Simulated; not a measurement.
**Run report: AlSiH$_{4}$OF, molecular dynamics (part 1 of 5)**

AlSiH$_{4}$OF, computed with RHF/cc-pVDZ.

It belongs to a series of runs on one base structure; here: dynamics from the highest image of the converged band.

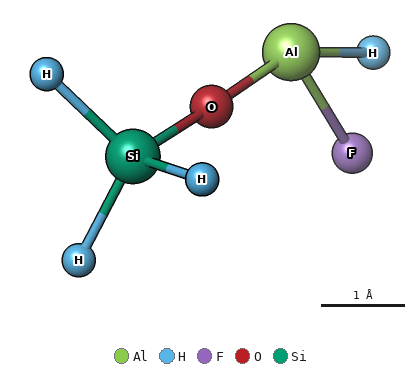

Fig. 1: The input geometry (ball-and-stick view, seen at a tilt). Sticks mark near contacts. Bond lengths as drawn: Al–F 1.88 Å, Al–H 1.70 Å, Al–O 1.69 Å, H–Si 1.48 to 1.49 Å and O–Si 1.66 Å.

### Input file
```yaml
crystal:
  periodic: [false, false, false]
  atoms:
    - { symbol: Al, position_ang: [-0.092844, 0.232294, 0.610661] }
    - { symbol: H, position_ang: [1.534281, 0.634521, 0.888921] }
    - { symbol: F, position_ang: [1.614658, -0.229241, -0.016223] }
    - { symbol: O, position_ang: [-1.396995, -0.571601, -0.113346] }
    - { symbol: Si, position_ang: [-2.703508, -1.334867, -0.797209] }
    - { symbol: H, position_ang: [-3.033966, -2.553395, -0.015618] }
    - { symbol: H, position_ang: [-3.872981, -0.419205, -0.792028] }
    - { symbol: H, position_ang: [-2.389843, -1.718804, -2.196157] }
basis:
  gaussian: { orbitals: cc-pVDZ }
hamiltonian:
  xc: hf
md:
  timestep: 0.5
  n_steps: 200
  ensemble: nve
  temperature: 300.0
  initial_velocities: maxwell_boltzmann
  seed: 11006
```

Run on 1 thread of Arm Neoverse N1, 24 GiB of memory available, shared host.

Launched with:
```bash
dft run input.yaml --threads 1 --pin off --max-ram 2048MiB --backend cpu --events-out ev --progress --plain --runs-dir out
```

### The program's output
```
Engine: dft, aarch64-unknown-linux-gnu
Functional definition: HF
  exchange = exact_x
  correlation = 0
898 factors; integrals over basis functions are off by at most 3.3e-4 eV
mean field evaluation 1: about -19247.9742 eV, gradient 4.4e1 eV
mean field evaluation 2: about -19248.0423 eV, gradient 4.4e1 eV
mean field evaluation 4: about -19252.0880 eV, gradient 2.5e0 eV
mean field evaluation 8: about -19252.1393 eV, gradient 3.1e-1 eV
mean field -19252.13984110 eV, -707.5030895913 hartree, gradient 2.7e-5 eV, S^2 0.000000; 0 other end points of the search recorded, 0 dependent functions left out
the calculation of the forces begins
reference -19252.13984110 eV, -707.5030895913 hartree; 24, 24 occupied and 60, 60 virtual orbitals, 898 factors
md step     0: t =     0.00 fs  T =   300.0 K  F+E_penalty+E_count = -19252.13984110 eV  E_kin = 0.232668 eV  conserved = -19251.90717310 eV  (40 SCF iters)
these checks for a lower state are left out or cut short: starts, cluster_reference, orbital_swaps, neighbouring_geometries, increment
898 factors; integrals over basis functions are off by at most 3.2e-4 eV
mean field evaluation 16: about -19252.0206 eV, gradient 8.6e-1 eV
mean field -19252.13882648 eV, -707.5030523046 hartree, gradient 6.1e-6 eV, S^2 0.000000; 0 other end points of the search recorded, 0 dependent functions left out
the calculation of the forces begins
reference -19252.13882648 eV, -707.5030523046 hartree; 24, 24 occupied and 60, 60 virtual orbitals, 898 factors
md step     1: t =     0.50 fs  T =   298.7 K  F+E_penalty+E_count = -19252.13882648 eV  E_kin = 0.231678 eV  conserved = -19251.90714832 eV  (39 SCF iters)
[... from here on the SCF iterations and repeated set-up lines of each step are left out, up to the last step ...]
md step     2: t =     1.00 fs  T =   295.3 K  F+E_penalty+E_count = -19252.13612414 eV  E_kin = 0.229045 eV  conserved = -19251.90707871 eV  (38 SCF iters)
md step     3: t =     1.50 fs  T =   291.2 K  F+E_penalty+E_count = -19252.13284000 eV  E_kin = 0.225869 eV  conserved = -19251.90697053 eV  (37 SCF iters)
md step     4: t =     2.00 fs  T =   288.7 K  F+E_penalty+E_count = -19252.13069786 eV  E_kin = 0.223865 eV  conserved = -19251.90683241 eV  (38 SCF iters)
md step     5: t =     2.50 fs  T =   290.4 K  F+E_penalty+E_count = -19252.13190180 eV  E_kin = 0.225228 eV  conserved = -19251.90667408 eV  (40 SCF iters)
md step     6: t =     3.00 fs  T =   299.8 K  F+E_penalty+E_count = -19252.13898740 eV  E_kin = 0.232483 eV  conserved = -19251.90650417 eV  (40 SCF iters)
md step     7: t =     3.50 fs  T =   320.2 K  F+E_penalty+E_count = -19252.15469755 eV  E_kin = 0.248370 eV  conserved = -19251.90632802 eV  (40 SCF iters)
md step     8: t =     4.00 fs  T =   355.6 K  F+E_penalty+E_count = -19252.18191043 eV  E_kin = 0.275762 eV  conserved = -19251.90614841 eV  (40 SCF iters)
md step     9: t =     4.50 fs  T =   409.6 K  F+E_penalty+E_count = -19252.22361729 eV  E_kin = 0.317649 eV  conserved = -19251.90596828 eV  (40 SCF iters)
md step    10: t =     5.00 fs  T =   486.2 K  F+E_penalty+E_count = -19252.28291050 eV  E_kin = 0.377115 eV  conserved = -19251.90579565 eV  (38 SCF iters)
md step    11: t =     5.50 fs  T =   589.6 K  F+E_penalty+E_count = -19252.36290500 eV  E_kin = 0.457255 eV  conserved = -19251.90565007 eV  (36 SCF iters)
md step    12: t =     6.00 fs  T =   723.3 K  F+E_penalty+E_count = -19252.46649985 eV  E_kin = 0.560935 eV  conserved = -19251.90556529 eV  (36 SCF iters)
md step    13: t =     6.50 fs  T =   890.1 K  F+E_penalty+E_count = -19252.59592750 eV  E_kin = 0.690342 eV  conserved = -19251.90558546 eV  (37 SCF iters)
md step    14: t =     7.00 fs  T =  1091.3 K  F+E_penalty+E_count = -19252.75213536 eV  E_kin = 0.846384 eV  conserved = -19251.90575104 eV  (37 SCF iters)
md step    15: t =     7.50 fs  T =  1325.6 K  F+E_penalty+E_count = -19252.93417620 eV  E_kin = 1.028095 eV  conserved = -19251.90608108 eV  (37 SCF iters)
md step    16: t =     8.00 fs  T =  1588.9 K  F+E_penalty+E_count = -19253.13885714 eV  E_kin = 1.232296 eV  conserved = -19251.90656065 eV  (36 SCF iters)
md step    17: t =     8.50 fs  T =  1874.4 K  F+E_penalty+E_count = -19253.36083811 eV  E_kin = 1.453695 eV  conserved = -19251.90714291 eV  (36 SCF iters)
md step    18: t =     9.00 fs  T =  2173.2 K  F+E_penalty+E_count = -19253.59318018 eV  E_kin = 1.685412 eV  conserved = -19251.90776809 eV  (36 SCF iters)
md step    19: t =     9.50 fs  T =  2475.3 K  F+E_penalty+E_count = -19253.82812859 eV  E_kin = 1.919745 eV  conserved = -19251.90838327 eV  (36 SCF iters)
md step    20: t =    10.00 fs  T =  2770.8 K  F+E_penalty+E_count = -19254.05785716 eV  E_kin = 2.148904 eV  conserved = -19251.90895324 eV  (36 SCF iters)
md step    21: t =    10.50 fs  T =  3050.1 K  F+E_penalty+E_count = -19254.27501450 eV  E_kin = 2.365559 eV  conserved = -19251.90945577 eV  (59 SCF iters)
md step    22: t =    11.00 fs  T =  3305.0 K  F+E_penalty+E_count = -19254.47309708 eV  E_kin = 2.563225 eV  conserved = -19251.90987225 eV  (36 SCF iters)
md step    23: t =    11.50 fs  T =  3528.5 K  F+E_penalty+E_count = -19254.64673763 eV  E_kin = 2.736550 eV  conserved = -19251.91018721 eV  (36 SCF iters)
md step    24: t =    12.00 fs  T =  3715.4 K  F+E_penalty+E_count = -19254.79192046 eV  E_kin = 2.881527 eV  conserved = -19251.91039357 eV  (36 SCF iters)
md step    25: t =    12.50 fs  T =  3862.5 K  F+E_penalty+E_count = -19254.90608150 eV  E_kin = 2.995588 eV  conserved = -19251.91049330 eV  (36 SCF iters)
md step    26: t =    13.00 fs  T =  3968.2 K  F+E_penalty+E_count = -19254.98809203 eV  E_kin = 3.077598 eV  conserved = -19251.91049358 eV  (35 SCF iters)
md step    27: t =    13.50 fs  T =  4032.9 K  F+E_penalty+E_count = -19255.03816559 eV  E_kin = 3.127761 eV  conserved = -19251.91040487 eV  (37 SCF iters)
md step    28: t =    14.00 fs  T =  4058.3 K  F+E_penalty+E_count = -19255.05771646 eV  E_kin = 3.147474 eV  conserved = -19251.91024241 eV  (36 SCF iters)
md step    29: t =    14.50 fs  T =  4047.6 K  F+E_penalty+E_count = -19255.04917165 eV  E_kin = 3.139149 eV  conserved = -19251.91002249 eV  (37 SCF iters)
md step    30: t =    15.00 fs  T =  4004.8 K  F+E_penalty+E_count = -19255.01574866 eV  E_kin = 3.105989 eV  conserved = -19251.90976003 eV  (37 SCF iters)
md step    31: t =    15.50 fs  T =  3934.9 K  F+E_penalty+E_count = -19254.96121825 eV  E_kin = 3.051743 eV  conserved = -19251.90947535 eV  (36 SCF iters)
md step    32: t =    16.00 fs  T =  3843.0 K  F+E_penalty+E_count = -19254.88964546 eV  E_kin = 2.980455 eV  conserved = -19251.90919050 eV  (36 SCF iters)
md step    33: t =    16.50 fs  T =  3734.3 K  F+E_penalty+E_count = -19254.80512509 eV  E_kin = 2.896204 eV  conserved = -19251.90892150 eV  (37 SCF iters)
md step    34: t =    17.00 fs  T =  3614.0 K  F+E_penalty+E_count = -19254.71153787 eV  E_kin = 2.802857 eV  conserved = -19251.90868093 eV  (37 SCF iters)
md step    35: t =    17.50 fs  T =  3486.3 K  F+E_penalty+E_count = -19254.61233572 eV  E_kin = 2.703856 eV  conserved = -19251.90847964 eV  (37 SCF iters)
md step    36: t =    18.00 fs  T =  3355.1 K  F+E_penalty+E_count = -19254.51037719 eV  E_kin = 2.602054 eV  conserved = -19251.90832309 eV  (37 SCF iters)
md step    37: t =    18.50 fs  T =  3223.0 K  F+E_penalty+E_count = -19254.40784557 eV  E_kin = 2.499635 eV  conserved = -19251.90821059 eV  (37 SCF iters)
md step    38: t =    19.00 fs  T =  3092.1 K  F+E_penalty+E_count = -19254.30626220 eV  E_kin = 2.398127 eV  conserved = -19251.90813517 eV  (36 SCF iters)
md step    39: t =    19.50 fs  T =  2963.7 K  F+E_penalty+E_count = -19254.20659265 eV  E_kin = 2.298507 eV  conserved = -19251.90808601 eV  (37 SCF iters)
md step    40: t =    20.00 fs  T =  2838.4 K  F+E_penalty+E_count = -19254.10941982 eV  E_kin = 2.201370 eV  conserved = -19251.90805024 eV  (33 SCF iters)
md step    41: t =    20.50 fs  T =  2716.9 K  F+E_penalty+E_count = -19254.01514869 eV  E_kin = 2.107133 eV  conserved = -19251.90801536 eV  (34 SCF iters)
md step    42: t =    21.00 fs  T =  2599.7 K  F+E_penalty+E_count = -19253.92420338 eV  E_kin = 2.016231 eV  conserved = -19251.90797217 eV  (34 SCF iters)
md step    43: t =    21.50 fs  T =  2487.6 K  F+E_penalty+E_count = -19253.83717961 eV  E_kin = 1.929264 eV  conserved = -19251.90791532 eV  (33 SCF iters)
md step    44: t =    22.00 fs  T =  2381.6 K  F+E_penalty+E_count = -19253.75493227 eV  E_kin = 1.847088 eV  conserved = -19251.90784455 eV  (34 SCF iters)
md step    45: t =    22.50 fs  T =  2283.3 K  F+E_penalty+E_count = -19253.67858355 eV  E_kin = 1.770819 eV  conserved = -19251.90776451 eV  (34 SCF iters)
md step    46: t =    23.00 fs  T =  2194.2 K  F+E_penalty+E_count = -19253.60945091 eV  E_kin = 1.701766 eV  conserved = -19251.90768458 eV  (34 SCF iters)
md step    47: t =    23.50 fs  T =  2116.3 K  F+E_penalty+E_count = -19253.54890013 eV  E_kin = 1.641282 eV  conserved = -19251.90761806 eV  (33 SCF iters)
md step    48: t =    24.00 fs  T =  2050.8 K  F+E_penalty+E_count = -19253.49813680 eV  E_kin = 1.590556 eV  conserved = -19251.90758076 eV  (33 SCF iters)
md step    49: t =    24.50 fs  T =  1999.0 K  F+E_penalty+E_count = -19253.45795570 eV  E_kin = 1.550366 eV  conserved = -19251.90758999 eV  (34 SCF iters)
md step    50: t =    25.00 fs  T =  1960.9 K  F+E_penalty+E_count = -19253.42846807 eV  E_kin = 1.520804 eV  conserved = -19251.90766398 eV  (34 SCF iters)
md step    51: t =    25.50 fs  T =  1935.4 K  F+E_penalty+E_count = -19253.40882635 eV  E_kin = 1.501006 eV  conserved = -19251.90782075 eV  (33 SCF iters)
md step    52: t =    26.00 fs  T =  1919.8 K  F+E_penalty+E_count = -19253.39696936 eV  E_kin = 1.488894 eV  conserved = -19251.90807578 eV  (33 SCF iters)
md step    53: t =    26.50 fs  T =  1909.6 K  F+E_penalty+E_count = -19253.38942340 eV  E_kin = 1.480985 eV  conserved = -19251.90843829 eV  (34 SCF iters)
md step    54: t =    27.00 fs  T =  1898.4 K  F+E_penalty+E_count = -19253.38120937 eV  E_kin = 1.472301 eV  conserved = -19251.90890797 eV  (34 SCF iters)
md step    55: t =    27.50 fs  T =  1877.9 K  F+E_penalty+E_count = -19253.36590739 eV  E_kin = 1.456435 eV  conserved = -19251.90947199 eV  (58 SCF iters)
md step    56: t =    28.00 fs  T =  1838.5 K  F+E_penalty+E_count = -19253.33593436 eV  E_kin = 1.425834 eV  conserved = -19251.91010043 eV  (33 SCF iters)
md step    57: t =    28.50 fs  T =  1769.6 K  F+E_penalty+E_count = -19253.28314333 eV  E_kin = 1.372416 eV  conserved = -19251.91072766 eV  (34 SCF iters)
md step    58: t =    29.00 fs  T =  1661.8 K  F+E_penalty+E_count = -19253.20002615 eV  E_kin = 1.288807 eV  conserved = -19251.91121917 eV  (34 SCF iters)
md step    59: t =    29.50 fs  T =  1509.4 K  F+E_penalty+E_count = -19253.08197956 eV  E_kin = 1.170642 eV  conserved = -19251.91133747 eV  (35 SCF iters)
md step    60: t =    30.00 fs  T =  1315.5 K  F+E_penalty+E_count = -19252.93100971 eV  E_kin = 1.020252 eV  conserved = -19251.91075776 eV  (34 SCF iters)
md step    61: t =    30.50 fs  T =  1097.6 K  F+E_penalty+E_count = -19252.76046829 eV  E_kin = 0.851277 eV  conserved = -19251.90919108 eV  (34 SCF iters)
md step    62: t =    31.00 fs  T =   892.5 K  F+E_penalty+E_count = -19252.59879872 eV  E_kin = 0.692152 eV  conserved = -19251.90664675 eV  (34 SCF iters)
md step    63: t =    31.50 fs  T =   753.9 K  F+E_penalty+E_count = -19252.48840930 eV  E_kin = 0.584685 eV  conserved = -19251.90372468 eV  (35 SCF iters)
md step    64: t =    32.00 fs  T =   740.3 K  F+E_penalty+E_count = -19252.47576552 eV  E_kin = 0.574145 eV  conserved = -19251.90162096 eV  (35 SCF iters)
md step    65: t =    32.50 fs  T =   892.0 K  F+E_penalty+E_count = -19252.59332372 eV  E_kin = 0.691778 eV  conserved = -19251.90154583 eV  (34 SCF iters)
md step    66: t =    33.00 fs  T =  1209.8 K  F+E_penalty+E_count = -19252.84209500 eV  E_kin = 0.938264 eV  conserved = -19251.90383097 eV  (33 SCF iters)
md step    67: t =    33.50 fs  T =  1650.0 K  F+E_penalty+E_count = -19253.18728883 eV  E_kin = 1.279699 eV  conserved = -19251.90758975 eV  (34 SCF iters)
md step    68: t =    34.00 fs  T =  2140.4 K  F+E_penalty+E_count = -19253.57136091 eV  E_kin = 1.660013 eV  conserved = -19251.91134801 eV  (34 SCF iters)
md step    69: t =    34.50 fs  T =  2606.6 K  F+E_penalty+E_count = -19253.93554469 eV  E_kin = 2.021567 eV  conserved = -19251.91397792 eV  (33 SCF iters)
md step    70: t =    35.00 fs  T =  2993.5 K  F+E_penalty+E_count = -19254.23673950 eV  E_kin = 2.321619 eV  conserved = -19251.91512009 eV  (33 SCF iters)
md step    71: t =    35.50 fs  T =  3273.0 K  F+E_penalty+E_count = -19254.45346911 eV  E_kin = 2.538440 eV  conserved = -19251.91502958 eV  (32 SCF iters)
md step    72: t =    36.00 fs  T =  3440.9 K  F+E_penalty+E_count = -19254.58283936 eV  E_kin = 2.668642 eV  conserved = -19251.91419725 eV  (32 SCF iters)
md step    73: t =    36.50 fs  T =  3508.1 K  F+E_penalty+E_count = -19254.63377114 eV  E_kin = 2.720721 eV  conserved = -19251.91305010 eV  (32 SCF iters)
md step    74: t =    37.00 fs  T =  3492.9 K  F+E_penalty+E_count = -19254.62077907 eV  E_kin = 2.708932 eV  conserved = -19251.91184714 eV  (32 SCF iters)
md step    75: t =    37.50 fs  T =  3415.9 K  F+E_penalty+E_count = -19254.55993354 eV  E_kin = 2.649215 eV  conserved = -19251.91071804 eV  (32 SCF iters)
md step    76: t =    38.00 fs  T =  3296.9 K  F+E_penalty+E_count = -19254.46669053 eV  E_kin = 2.556965 eV  conserved = -19251.90972585 eV  (33 SCF iters)
md step    77: t =    38.50 fs  T =  3153.7 K  F+E_penalty+E_count = -19254.35479977 eV  E_kin = 2.445902 eV  conserved = -19251.90889824 eV  (33 SCF iters)
md step    78: t =    39.00 fs  T =  3001.1 K  F+E_penalty+E_count = -19254.23579355 eV  E_kin = 2.327551 eV  conserved = -19251.90824217 eV  (32 SCF iters)
md step    79: t =    39.50 fs  T =  2850.9 K  F+E_penalty+E_count = -19254.11881780 eV  E_kin = 2.211067 eV  conserved = -19251.90775129 eV  (32 SCF iters)
md step    80: t =    40.00 fs  T =  2711.9 K  F+E_penalty+E_count = -19254.01067994 eV  E_kin = 2.103270 eV  conserved = -19251.90741040 eV  (32 SCF iters)
md step    81: t =    40.50 fs  T =  2590.2 K  F+E_penalty+E_count = -19253.91603140 eV  E_kin = 2.008831 eV  conserved = -19251.90720007 eV  (33 SCF iters)
md step    82: t =    41.00 fs  T =  2489.2 K  F+E_penalty+E_count = -19253.83763063 eV  E_kin = 1.930533 eV  conserved = -19251.90709759 eV  (32 SCF iters)
md step    83: t =    41.50 fs  T =  2410.6 K  F+E_penalty+E_count = -19253.77666459 eV  E_kin = 1.869586 eV  conserved = -19251.90707844 eV  (34 SCF iters)
md step    84: t =    42.00 fs  T =  2354.4 K  F+E_penalty+E_count = -19253.73311104 eV  E_kin = 1.825994 eV  conserved = -19251.90711714 eV  (34 SCF iters)
md step    85: t =    42.50 fs  T =  2319.5 K  F+E_penalty+E_count = -19253.70612318 eV  E_kin = 1.798934 eV  conserved = -19251.90718880 eV  (35 SCF iters)
md step    86: t =    43.00 fs  T =  2304.3 K  F+E_penalty+E_count = -19253.69440997 eV  E_kin = 1.787139 eV  conserved = -19251.90727063 eV  (35 SCF iters)
md step    87: t =    43.50 fs  T =  2307.0 K  F+E_penalty+E_count = -19253.69658387 eV  E_kin = 1.789240 eV  conserved = -19251.90734406 eV  (32 SCF iters)
md step    88: t =    44.00 fs  T =  2326.1 K  F+E_penalty+E_count = -19253.71144450 eV  E_kin = 1.804048 eV  conserved = -19251.90739632 eV  (32 SCF iters)
md step    89: t =    44.50 fs  T =  2360.6 K  F+E_penalty+E_count = -19253.73817360 eV  E_kin = 1.830752 eV  conserved = -19251.90742165 eV  (36 SCF iters)
md step    90: t =    45.00 fs  T =  2409.9 K  F+E_penalty+E_count = -19253.77642236 eV  E_kin = 1.869001 eV  conserved = -19251.90742161 eV  (36 SCF iters)
md step    91: t =    45.50 fs  T =  2474.2 K  F+E_penalty+E_count = -19253.82628433 eV  E_kin = 1.918880 eV  conserved = -19251.90740455 eV  (36 SCF iters)
md step    92: t =    46.00 fs  T =  2554.0 K  F+E_penalty+E_count = -19253.88816119 eV  E_kin = 1.980776 eV  conserved = -19251.90738522 eV  (35 SCF iters)
md step    93: t =    46.50 fs  T =  2649.9 K  F+E_penalty+E_count = -19253.96253880 eV  E_kin = 2.055157 eV  conserved = -19251.90738202 eV  (36 SCF iters)
md step    94: t =    47.00 fs  T =  2762.3 K  F+E_penalty+E_count = -19254.04970636 eV  E_kin = 2.142291 eV  conserved = -19251.90741521 eV  (36 SCF iters)
md step    95: t =    47.50 fs  T =  2890.7 K  F+E_penalty+E_count = -19254.14944984 eV  E_kin = 2.241944 eV  conserved = -19251.90750621 eV  (36 SCF iters)
md step    96: t =    48.00 fs  T =  3034.0 K  F+E_penalty+E_count = -19254.26073787 eV  E_kin = 2.353062 eV  conserved = -19251.90767635 eV  (36 SCF iters)
md step    97: t =    48.50 fs  T =  3189.3 K  F+E_penalty+E_count = -19254.38140791 eV  E_kin = 2.473457 eV  conserved = -19251.90795115 eV  (35 SCF iters)
md step    98: t =    49.00 fs  T =  3351.7 K  F+E_penalty+E_count = -19254.50782466 eV  E_kin = 2.599467 eV  conserved = -19251.90835816 eV  (35 SCF iters)
md step    99: t =    49.50 fs  T =  3514.3 K  F+E_penalty+E_count = -19254.63449726 eV  E_kin = 2.725571 eV  conserved = -19251.90892633 eV  (35 SCF iters)
md step   100: t =    50.00 fs  T =  3667.0 K  F+E_penalty+E_count = -19254.75365633 eV  E_kin = 2.843973 eV  conserved = -19251.90968383 eV  (35 SCF iters)
md step   101: t =    50.50 fs  T =  3796.2 K  F+E_penalty+E_count = -19254.85486045 eV  E_kin = 2.944210 eV  conserved = -19251.91065052 eV  (36 SCF iters)
md step   102: t =    51.00 fs  T =  3884.9 K  F+E_penalty+E_count = -19254.92480768 eV  E_kin = 3.013003 eV  conserved = -19251.91180473 eV  (36 SCF iters)
md step   103: t =    51.50 fs  T =  3912.9 K  F+E_penalty+E_count = -19254.94774266 eV  E_kin = 3.034695 eV  conserved = -19251.91304804 eV  (36 SCF iters)
md step   104: t =    52.00 fs  T =  3858.9 K  F+E_penalty+E_count = -19254.90698667 eV  E_kin = 2.992821 eV  conserved = -19251.91416568 eV  (36 SCF iters)
md step   105: t =    52.50 fs  T =  3704.9 K  F+E_penalty+E_count = -19254.78816934 eV  E_kin = 2.873366 eV  conserved = -19251.91480351 eV  (36 SCF iters)
md step   106: t =    53.00 fs  T =  3442.6 K  F+E_penalty+E_count = -19254.58444995 eV  E_kin = 2.669944 eV  conserved = -19251.91450576 eV  (36 SCF iters)
md step   107: t =    53.50 fs  T =  3081.9 K  F+E_penalty+E_count = -19254.30307860 eV  E_kin = 2.390201 eV  conserved = -19251.91287786 eV  (36 SCF iters)
md step   108: t =    54.00 fs  T =  2657.2 K  F+E_penalty+E_count = -19253.97075971 eV  E_kin = 2.060835 eV  conserved = -19251.90992430 eV  (36 SCF iters)
md step   109: t =    54.50 fs  T =  2226.2 K  F+E_penalty+E_count = -19253.63295482 eV  E_kin = 1.726561 eV  conserved = -19251.90639407 eV  (36 SCF iters)
md step   110: t =    55.00 fs  T =  1855.4 K  F+E_penalty+E_count = -19253.34262526 eV  E_kin = 1.438979 eV  conserved = -19251.90364662 eV  (37 SCF iters)
md step   111: t =    55.50 fs  T =  1596.2 K  F+E_penalty+E_count = -19253.14075023 eV  E_kin = 1.237948 eV  conserved = -19251.90280199 eV  (59 SCF iters)
md step   112: t =    56.00 fs  T =  1465.3 K  F+E_penalty+E_count = -19253.04029869 eV  E_kin = 1.136397 eV  conserved = -19251.90390143 eV  (36 SCF iters)
md step   113: t =    56.50 fs  T =  1442.9 K  F+E_penalty+E_count = -19253.02505958 eV  E_kin = 1.119050 eV  conserved = -19251.90600929 eV  (36 SCF iters)
```

Cost: the run behind this (8 atoms in its input) took 8.8 min of wall time on one thread of Arm Neoverse N1. The machine was shared, and the program was a development build.
